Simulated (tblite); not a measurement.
Run report: C₅H₁₃NOSi, geometry relaxation

- system: C₅H₁₃NOSi
- method: GFN2-xTB geometry optimisation, gas phase (tblite 0.8.0)

It belongs to a series of runs on one base structure; here: H on C replaced by CH2OCH3.

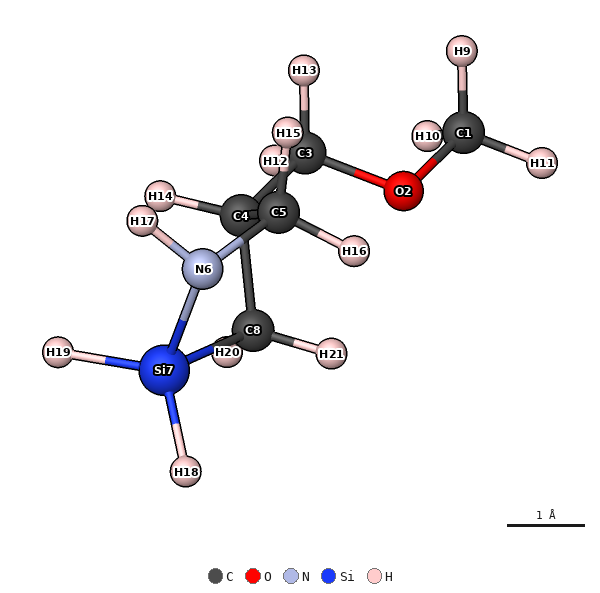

Figure 1. The input geometry (ball-and-stick view, seen at a tilt; atoms are numbered from 1 in the order of the input).

Key numbers

```tsv
quantity	value
outcome	converged
total energy	−709.2952 eV
hardware	1 CPU thread, shared host
wall time	2.4 s
peak memory	0.18 GiB
```

Input file
```
{"job": {"kind": "relax", "xc": "GFN2-xTB", "basis": "xTB"}, "charge": 0, "multiplicity": 1}
C      3.094900    -0.465200    -0.086900
O      1.706000    -0.562200     0.120500
C      1.127900     0.615400    -0.307900
C     -0.354800     0.510400    -0.086200
C     -0.745300     0.295200     1.372600
N     -2.213400     0.342000     1.417700
Si    -2.690900    -0.435500    -0.132900
C     -0.926800    -0.781300    -0.674800
H      3.488200     0.401000     0.485600
H      3.273300    -0.247800    -1.172700
H      3.580700    -1.406200     0.205600
H      1.340100     0.743200    -1.388500
H      1.544900     1.488500     0.253500
H     -0.904800     1.354800    -0.496000
H     -0.303600     1.060000     2.060900
H     -0.375200    -0.707500     1.671400
H     -2.520400     1.328700     1.466000
H     -3.481000    -1.636300     0.048500
H     -3.304900     0.584000    -0.966400
H     -0.800600    -0.829300    -1.751400
H     -0.543200    -1.635000    -0.098100
```

The first line tells a small driver script what to run in tblite; the rest is the geometry in Å.

Run as:
```bash
OMP_NUM_THREADS=1 python <driver script> task.json out
```

The program's output
```
step      E/eV     max force
  0    -708.51303    1.242
  1    -708.63756    0.839
  2    -708.72090    0.582
  3    -708.76620    0.488
  4    -708.81529    0.437
  5    -708.84914    0.432
  6    -708.88500    0.546
  7    -708.92292    0.565
  8    -708.96106    0.485
  9    -708.99436    0.386
 10    -709.02288    0.421
 11    -709.04717    0.358
 12    -709.06865    0.299
 13    -709.08318    0.212
 14    -709.09093    0.214
 15    -709.09733    0.210
 16    -709.10440    0.215
 17    -709.11071    0.201
 18    -709.11552    0.163
 19    -709.12000    0.172
 20    -709.12612    0.200
 21    -709.13473    0.241
 22    -709.14437    0.264
 23    -709.15232    0.249
 24    -709.15845    0.489
 25    -709.16488    0.432
 26    -709.17255    0.345
 27    -709.18225    0.253
 28    -709.18629    0.213
 29    -709.19413    0.257
 30    -709.20281    0.210
 31    -709.19827    1.102
 32    -709.21700    0.291
 33    -709.22198    0.193
 34    -709.22451    0.785
 35    -709.23267    0.160
 36    -709.23664    0.159
 37    -709.25005    0.279
 38    -709.25410    0.184
 39    -709.26148    0.163
 40    -709.26462    0.139
 41    -709.26664    0.110
 42    -709.26843    0.102
 43    -709.27033    0.085
 44    -709.27231    0.108
 45    -709.27425    0.090
 46    -709.27616    0.090
 47    -709.27784    0.094
 48    -709.27918    0.088
 49    -709.28047    0.074
 50    -709.28188    0.074
 51    -709.28314    0.068
 52    -709.28395    0.068
 53    -709.28445    0.059
 54    -709.28487    0.048
 55    -709.28534    0.044
 56    -709.28582    0.052
 57    -709.28633    0.056
 58    -709.28692    0.055
 59    -709.28760    0.060
 60    -709.28827    0.075
 61    -709.28884    0.072
 62    -709.28934    0.054
 63    -709.28985    0.043
 64    -709.29031    0.040
 65    -709.29063    0.038
 66    -709.29087    0.037
 67    -709.29109    0.034
 68    -709.29134    0.030
 69    -709.29159    0.031
 70    -709.29181    0.031
 71    -709.29204    0.033
 72    -709.29234    0.031
 73    -709.29267    0.035
 74    -709.29294    0.032
 75    -709.29310    0.029
 76    -709.29320    0.029
 77    -709.29331    0.029
 78    -709.29344    0.028
 79    -709.29360    0.029
 80    -709.29380    0.030
 81    -709.29407    0.039
 82    -709.29438    0.039
 83    -709.29464    0.033
 84    -709.29481    0.032
 85    -709.29491    0.027
 86    -709.29498    0.022
 87    -709.29503    0.020
 88    -709.29508    0.013
 89    -709.29510    0.011
 90    -709.29513    0.011
 91    -709.29515    0.013
 92    -709.29518    0.010
 93    -709.29520    0.010
```

Trajectory as extended XYZ (Å, eV, eV/Å), 10 of the 94 frames kept, from step=0 to step=93
```
21
Properties=species:S:1:pos:R:3:forces:R:3 step=0 energy=-708.51303
C     3.0949   -0.4652   -0.0869    0.1150   0.1060  -0.3780
O     1.7060   -0.5622    0.1205    1.0760  -0.4110   0.2520
C     1.1279    0.6154   -0.3079   -0.2380   0.7340  -0.1880
C    -0.3548    0.5104   -0.0862    0.1590  -1.0100   0.2680
C    -0.7453    0.2952    1.3726    0.1540   0.9680   0.7630
N    -2.2134    0.3420    1.4177   -0.1140  -0.0280  -0.8770
Si   -2.6909   -0.4355   -0.1329   -0.4740   0.1520   1.1130
C    -0.9268   -0.7813   -0.6748   -0.5470   0.3870  -0.1470
H     3.4882    0.4010    0.4856    0.0890  -0.4550  -0.0970
H     3.2733   -0.2478   -1.1727    0.1450  -0.2810   0.5880
H     3.5807   -1.4062    0.2056   -0.2330   0.3910  -0.0590
H     1.3401    0.7432   -1.3885   -0.0120   0.2440   0.1100
H     1.5449    1.4885    0.2535   -0.0790  -0.2390  -0.2860
H    -0.9048    1.3548   -0.4960    0.3380   0.3280   0.0040
H    -0.3036    1.0600    2.0609   -0.3480  -0.5040  -0.3980
H    -0.3752   -0.7075    1.6714   -0.3260   0.6790   0.1130
H    -2.5204    1.3287    1.4660    0.2090  -0.8660   0.1610
H    -3.4810   -1.6363    0.0485   -0.1450  -0.0680   0.1580
H    -3.3049    0.5840   -0.9664   -0.2330   0.0410  -0.2750
H    -0.8006   -0.8293   -1.7514    0.3170  -0.3860   0.0710
H    -0.5432   -1.6350   -0.0981    0.1470   0.2180  -0.8980
21
Properties=species:S:1:pos:R:3:forces:R:3 step=10 energy=-709.02288
C     3.2192   -0.4781   -0.0950   -0.0390  -0.0070   0.0170
O     1.8369   -0.5554    0.1120   -0.0670   0.0540   0.0690
C     1.1596    0.6030   -0.3121    0.0910  -0.1350   0.0780
C    -0.3369    0.4795   -0.0776    0.0760  -0.0250  -0.0180
C    -0.7902    0.3541    1.3921    0.0070   0.0460  -0.2970
N    -2.2559    0.3157    1.3714    0.1850  -0.0160  -0.1280
Si   -2.7746   -0.4559   -0.1067   -0.1450   0.1090  -0.0130
C    -0.9956   -0.7332   -0.7491   -0.2000   0.0750   0.1030
H     3.6688    0.3416    0.4840   -0.0190  -0.0580  -0.0070
H     3.4368   -0.3138   -1.1565    0.1100  -0.0250  -0.0550
H     3.6330   -1.4320    0.2279    0.0430   0.0480  -0.0160
H     1.3375    0.7773   -1.3895    0.0420  -0.0640   0.0680
H     1.5300    1.4881    0.2308    0.1220  -0.0120   0.0370
H    -0.7414    1.4329   -0.4723   -0.1380  -0.3900   0.0800
H    -0.4202    1.1730    2.0116   -0.0580   0.0130  -0.0250
H    -0.4204   -0.5935    1.8139   -0.0480   0.2530  -0.1470
H    -2.6477    1.2096    1.6407   -0.0570  -0.2770  -0.0290
H    -3.5815   -1.6496    0.1938    0.1800   0.1830  -0.0230
H    -3.4592    0.4937   -1.0178    0.0110  -0.2230   0.1220
H    -0.8446   -0.7940   -1.8306   -0.0930   0.2780   0.2090
H    -0.5626   -1.6458   -0.3303   -0.0040   0.1730  -0.0260
21
Properties=species:S:1:pos:R:3:forces:R:3 step=21 energy=-709.13473
C     3.2612   -0.5091   -0.0812   -0.1140  -0.0260  -0.0120
O     1.8780   -0.5893    0.1364   -0.1580  -0.1130   0.1250
C     1.1943    0.5668   -0.2907   -0.0220   0.0010  -0.0110
C    -0.3247    0.4951   -0.0836    0.0550  -0.1100  -0.1980
C    -0.8017    0.4348    1.3694    0.1710   0.0410  -0.1060
N    -2.2506    0.3089    1.3273   -0.0270   0.0570   0.0590
Si   -2.8173   -0.4530   -0.1080    0.2010  -0.0770  -0.1080
C    -1.0345   -0.6794   -0.7664    0.0110   0.0290  -0.0490
H     3.7140    0.3116    0.4827    0.0050   0.1020   0.1050
H     3.4881   -0.3584   -1.1399    0.0070   0.0210  -0.1760
H     3.6958   -1.4505    0.2413   -0.0350  -0.0810   0.0690
H     1.4009    0.7228   -1.3646   -0.0650   0.0300   0.0220
H     1.5913    1.4417    0.2530   -0.0350   0.0310  -0.0040
H    -0.7336    1.4147   -0.5281    0.1210   0.0170   0.0940
H    -0.4795    1.3035    1.9472   -0.0980   0.0620  -0.0420
H    -0.3688   -0.4568    1.8362   -0.0320  -0.0040   0.0320
H    -2.7561    1.0336    1.8063    0.0250  -0.0550   0.0860
H    -3.5497   -1.6706    0.2419    0.0400  -0.0080  -0.0350
H    -3.5992    0.3837   -1.0392    0.0350  -0.0340   0.1050
H    -0.9329   -0.6098   -1.8503   -0.0270  -0.0520   0.0790
H    -0.5841   -1.6233   -0.4490   -0.0570   0.1670  -0.0350
21
Properties=species:S:1:pos:R:3:forces:R:3 step=31 energy=-709.19827
C     3.1948   -0.5818   -0.0283   -0.0540  -0.0380  -0.0050
O     1.8144   -0.6619    0.1946   -0.0620  -0.0220   0.0660
C     1.2103    0.5182   -0.2726   -0.0620   0.0650  -0.0690
C    -0.3072    0.5547   -0.1401   -0.0200   0.0060  -0.0820
C    -0.7824    0.5805    1.3110   -0.0040   0.0650   0.0210
N    -2.2111    0.3617    1.2607   -0.5630   0.3520   0.8790
Si   -2.7975   -0.4940   -0.0956    0.1960  -0.1350  -0.0680
C    -1.0525   -0.5792   -0.8479    0.1200   0.0080  -0.0320
H     3.6158    0.2740    0.5133    0.1290  -0.0270   0.0450
H     3.3938   -0.4432   -1.0975    0.1220  -0.0290  -0.0640
H     3.6538   -1.5045    0.3094   -0.0230  -0.0850   0.0890
H     1.4721    0.6359   -1.3364   -0.0190   0.1260  -0.0510
H     1.6289    1.3771    0.2836    0.0040   0.0180  -0.0860
H    -0.6001    1.5103   -0.5877   -0.1550  -0.0100  -0.0870
H    -0.5638    1.5625    1.7588    0.0030  -0.2260   0.0420
H    -0.2658   -0.2062    1.8815   -0.0570   0.1140  -0.0020
H    -2.7329    0.6280    2.1071    0.4960  -0.3000  -0.7490
H    -3.3663   -1.8125    0.1983   -0.0040  -0.0220   0.0290
H    -3.7280    0.2716   -0.9289   -0.0560   0.0910   0.0250
H    -1.0268   -0.4510   -1.9323    0.0640  -0.0220   0.1500
H    -0.5584   -1.5232   -0.6106   -0.0560   0.0730  -0.0490
21
Properties=species:S:1:pos:R:3:forces:R:3 step=41 energy=-709.26664
C     3.1587   -0.6213   -0.0032   -0.0160   0.0030   0.0010
O     1.7673   -0.6153    0.1724   -0.0050   0.0320   0.0210
C     1.1963    0.5790   -0.3139    0.0090   0.0240  -0.0070
C    -0.3229    0.5955   -0.1664    0.0270   0.0360   0.0250
C    -0.7865    0.6180    1.2923   -0.0250  -0.0210  -0.0110
N    -2.2220    0.4220    1.2437    0.0190  -0.0660   0.0390
Si   -2.7570   -0.5194   -0.0906    0.0300   0.0390   0.0070
C    -1.0236   -0.5724   -0.8605    0.0580   0.0420   0.0490
H     3.6313    0.2071    0.5429   -0.0100  -0.0200   0.0030
H     3.4167   -0.5224   -1.0667    0.0360  -0.0390   0.0210
H     3.5381   -1.5670    0.3797   -0.0690   0.0010  -0.0100
H     1.4555    0.6957   -1.3790   -0.0030   0.0140  -0.0210
H     1.6289    1.4351    0.2317   -0.0160   0.0270  -0.0200
H    -0.6817    1.5218   -0.6291    0.0460   0.0240   0.0100
H    -0.5602    1.5858    1.7596    0.0030  -0.0680  -0.0340
H    -0.2813   -0.1680    1.8705    0.0280   0.0140  -0.0900
H    -2.6733    0.4447    2.1419   -0.0100   0.0230   0.0410
H    -3.2871   -1.8576    0.1872    0.0010  -0.0050   0.0160
H    -3.7200    0.3061   -0.8217   -0.0660  -0.0400  -0.0780
H    -0.9799   -0.4533   -1.9421   -0.0330  -0.0240   0.0500
H    -0.5062   -1.4972   -0.6080   -0.0050   0.0060  -0.0130
21
Properties=species:S:1:pos:R:3:forces:R:3 step=52 energy=-709.28395
C     3.1242   -0.6429    0.0179   -0.0070   0.0070   0.0120
O     1.7335   -0.5721    0.1718   -0.0080   0.0070   0.0020
C     1.1916    0.6252   -0.3368    0.0170  -0.0050  -0.0130
C    -0.3275    0.6369   -0.1852    0.0130   0.0290   0.0220
C    -0.7691    0.6194    1.2784   -0.0240  -0.0100   0.0090
N    -2.2012    0.3920    1.2628   -0.0340  -0.0280   0.0170
Si   -2.7474   -0.5236   -0.0843    0.0020  -0.0160  -0.0230
C    -1.0156   -0.5479   -0.8602    0.0070   0.0370   0.0160
H     3.6277    0.1658    0.5640    0.0000   0.0000   0.0180
H     3.4146   -0.5754   -1.0392   -0.0150  -0.0260   0.0040
H     3.4368   -1.6039    0.4222    0.0020   0.0080  -0.0080
H     1.4513    0.7274   -1.4026    0.0140  -0.0180  -0.0290
H     1.6284    1.4876    0.1955   -0.0100  -0.0050   0.0080
H    -0.6912    1.5651   -0.6392   -0.0200  -0.0050   0.0130
H    -0.5480    1.5725    1.7714    0.0030   0.0060  -0.0100
H    -0.2316   -0.1766    1.8097    0.0130   0.0080  -0.0120
H    -2.6338    0.4030    2.1719    0.0110   0.0190  -0.0360
H    -3.2470   -1.8767    0.1882   -0.0010   0.0210   0.0210
H    -3.7385    0.2554   -0.8414    0.0370  -0.0310   0.0440
H    -0.9835   -0.4577   -1.9436    0.0120  -0.0020   0.0140
H    -0.4827   -1.4566   -0.5808   -0.0110   0.0040  -0.0670
21
Properties=species:S:1:pos:R:3:forces:R:3 step=62 energy=-709.28934
C     3.0972   -0.6651    0.0419    0.0050   0.0020   0.0100
O     1.7082   -0.5632    0.1899    0.0030  -0.0020  -0.0180
C     1.1916    0.6345   -0.3449    0.0000   0.0100  -0.0030
C    -0.3286    0.6654   -0.1984   -0.0020  -0.0210   0.0230
C    -0.7628    0.6397    1.2677   -0.0100   0.0000   0.0270
N    -2.1848    0.3612    1.2727   -0.0090  -0.0080  -0.0450
Si   -2.7289   -0.5507   -0.0749    0.0000  -0.0240  -0.0330
C    -1.0134   -0.5150   -0.8874   -0.0170   0.0120   0.0050
H     3.6137    0.1394    0.5814    0.0170   0.0140   0.0000
H     3.3928   -0.6209   -1.0150   -0.0140   0.0000   0.0060
H     3.3920   -1.6261    0.4585   -0.0150  -0.0100   0.0110
H     1.4639    0.7123   -1.4098   -0.0160  -0.0080  -0.0190
H     1.6377    1.4979    0.1766    0.0010   0.0110   0.0140
H    -0.6915    1.6004   -0.6393    0.0160  -0.0410  -0.0310
H    -0.5712    1.6048    1.7488    0.0130   0.0190   0.0170
H    -0.1897   -0.1301    1.7976    0.0080  -0.0280   0.0220
H    -2.6097    0.3553    2.1839    0.0150   0.0310   0.0230
H    -3.2084   -1.9066    0.2171    0.0320  -0.0030  -0.0070
H    -3.7545    0.2027   -0.8062    0.0010   0.0080   0.0050
H    -1.0005   -0.3935   -1.9684   -0.0300   0.0000   0.0160
H    -0.4622   -1.4255   -0.6511    0.0010   0.0390  -0.0240
21
Properties=species:S:1:pos:R:3:forces:R:3 step=72 energy=-709.29234
C     3.0866   -0.6755    0.0585    0.0090  -0.0130   0.0000
O     1.6986   -0.5566    0.1999    0.0110   0.0000  -0.0170
C     1.1920    0.6377   -0.3505   -0.0190   0.0100   0.0070
C    -0.3274    0.6752   -0.2023   -0.0180  -0.0170   0.0130
C    -0.7587    0.6460    1.2661   -0.0040   0.0120   0.0150
N    -2.1763    0.3490    1.2768   -0.0150   0.0220  -0.0050
Si   -2.7186   -0.5679   -0.0662    0.0130  -0.0270  -0.0090
C    -1.0171   -0.4954   -0.9028   -0.0150   0.0020  -0.0060
H     3.6157    0.1270    0.5901   -0.0150   0.0060  -0.0140
H     3.3839   -0.6503   -0.9984    0.0030   0.0060   0.0100
H     3.3632   -1.6360    0.4882    0.0100  -0.0150   0.0100
H     1.4588    0.7016   -1.4187    0.0140  -0.0050   0.0250
H     1.6412    1.5035    0.1647    0.0090   0.0090  -0.0200
H    -0.6848    1.6097   -0.6478    0.0020  -0.0010   0.0250
H    -0.5791    1.6140    1.7469    0.0180   0.0170  -0.0040
H    -0.1761   -0.1149    1.8001    0.0090  -0.0190  -0.0160
H    -2.6004    0.3642    2.1890    0.0080   0.0070  -0.0160
H    -3.1587   -1.9370    0.2229    0.0090  -0.0120  -0.0040
H    -3.7633    0.1695   -0.7849   -0.0210   0.0040   0.0030
H    -1.0394   -0.3415   -1.9796    0.0070  -0.0080   0.0040
H    -0.4491   -1.4053   -0.7112   -0.0150   0.0230  -0.0040
21
Properties=species:S:1:pos:R:3:forces:R:3 step=83 energy=-709.29464
C     3.0865   -0.6817    0.0690   -0.0030   0.0020   0.0040
O     1.6977   -0.5581    0.2043    0.0050   0.0180  -0.0270
C     1.1948    0.6356   -0.3531   -0.0160  -0.0010  -0.0080
C    -0.3252    0.6819   -0.2019   -0.0030  -0.0010   0.0010
C    -0.7562    0.6414    1.2660    0.0010   0.0050  -0.0090
N    -2.1795    0.3703    1.2651   -0.0060  -0.0020   0.0250
Si   -2.7159   -0.5795   -0.0587    0.0160  -0.0050  -0.0110
C    -1.0261   -0.4743   -0.9162    0.0100  -0.0010   0.0030
H     3.6113    0.1317    0.5882    0.0010  -0.0140  -0.0060
H     3.3911   -0.6739   -0.9867   -0.0220   0.0040   0.0180
H     3.3601   -1.6359    0.5161    0.0070   0.0140   0.0050
H     1.4591    0.6883   -1.4224    0.0080   0.0020   0.0180
H     1.6516    1.5052    0.1509   -0.0110  -0.0270  -0.0110
H    -0.6786    1.6246   -0.6331    0.0180  -0.0050   0.0060
H    -0.5620    1.6018    1.7563    0.0150  -0.0050   0.0060
H    -0.1845   -0.1363    1.7890   -0.0210   0.0070  -0.0110
H    -2.6106    0.4082    2.1736    0.0030  -0.0110  -0.0200
H    -3.1050   -1.9670    0.2250    0.0090   0.0060   0.0140
H    -3.8011    0.1227   -0.7501   -0.0120   0.0100  -0.0030
H    -1.0602   -0.3001   -1.9895   -0.0080  -0.0020   0.0040
H    -0.4565   -1.3879   -0.7513    0.0080   0.0070   0.0020
21
Properties=species:S:1:pos:R:3:forces:R:3 step=93 energy=-709.29520
C     3.0819   -0.6848    0.0743   -0.0060   0.0030   0.0010
O     1.6929   -0.5596    0.2041   -0.0030   0.0010  -0.0020
C     1.1941    0.6344   -0.3557    0.0030  -0.0010   0.0020
C    -0.3252    0.6869   -0.2048    0.0070   0.0030   0.0000
C    -0.7558    0.6428    1.2631    0.0010   0.0000  -0.0060
N    -2.1801    0.3763    1.2619   -0.0040   0.0050   0.0020
Si   -2.7123   -0.5821   -0.0577    0.0000  -0.0020  -0.0020
C    -1.0273   -0.4662   -0.9222    0.0050   0.0030   0.0000
H     3.6064    0.1313    0.5890   -0.0010  -0.0010  -0.0020
H     3.3859   -0.6828   -0.9810    0.0030  -0.0050   0.0070
H     3.3553   -1.6350    0.5295    0.0000   0.0070  -0.0060
H     1.4618    0.6852   -1.4241   -0.0030   0.0000   0.0050
H     1.6539    1.5017    0.1476   -0.0030  -0.0010   0.0010
H    -0.6721    1.6330   -0.6332   -0.0010  -0.0030   0.0030
H    -0.5553    1.5994    1.7580    0.0020  -0.0030   0.0040
H    -0.1884   -0.1404    1.7816   -0.0040   0.0020  -0.0040
H    -2.6107    0.4052    2.1706    0.0080   0.0000   0.0020
H    -3.0810   -1.9728    0.2354   -0.0030  -0.0060   0.0070
H    -3.8130    0.1084   -0.7372    0.0050   0.0000  -0.0050
H    -1.0682   -0.2867   -1.9941   -0.0020   0.0020  -0.0040
H    -0.4517   -1.3772   -0.7646   -0.0040  -0.0060  -0.0020
```

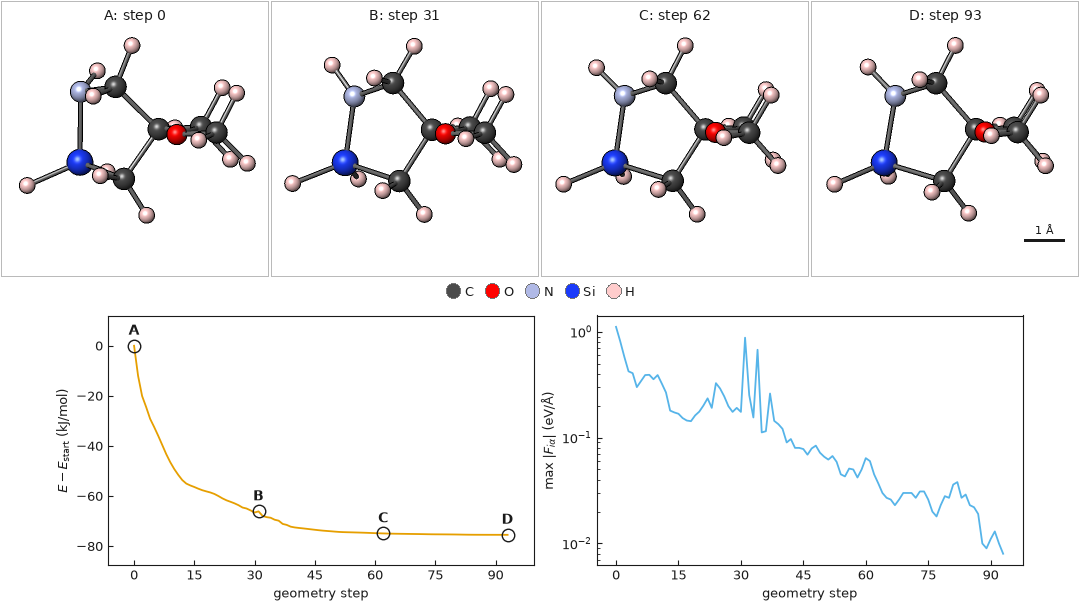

Figure 2. Frames of the relaxation (ball-and-stick view, seen at a tilt) above the curves, on which the letters mark them (steps are counted from 0).

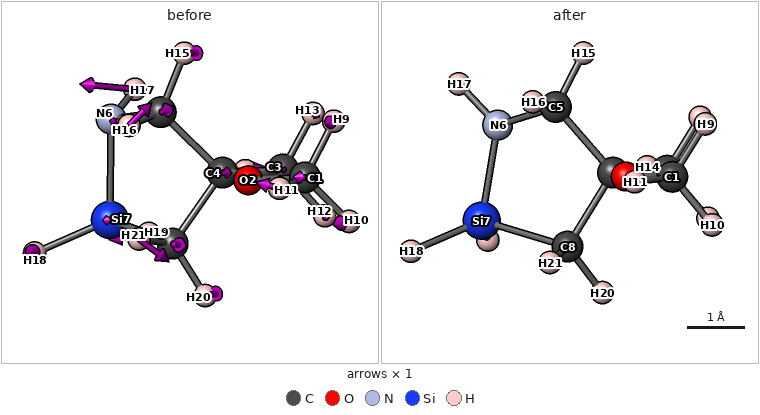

Figure 3. Before (left) and after (right) the relaxation, at one scale (ball-and-stick view, seen at a tilt). The pink arrows give the displacements, at true length. The energy falls by 75.5 kJ/mol in 93 geometry steps. The largest force component goes from 1.1 to 0.008 eV/Å. The largest move after the best rigid fit is that of H17, 1.17 Å. By element the largest moves are H 1.17 Å, C 0.41 Å, Si 0.17 Å, N 0.16 Å, O 0.08 Å. Among the contacts that change: N6–Si7 1.799 → 1.716 Å, O2–C3 1.380 → 1.410 Å, N6–H17 1.034 → 1.006 Å, C3–C4 1.503 → 1.528 Å. Among the angles that change: Si7–N6–H17 111.9° → 125.3°, C5–N6–Si7 103.0° → 114.1°, C4–C8–Si7 94.9° → 103.9°. (Atoms are counted from 1 in the order of the input.)

Hardware used: one thread of AMD EPYC. The machine was shared with other jobs.
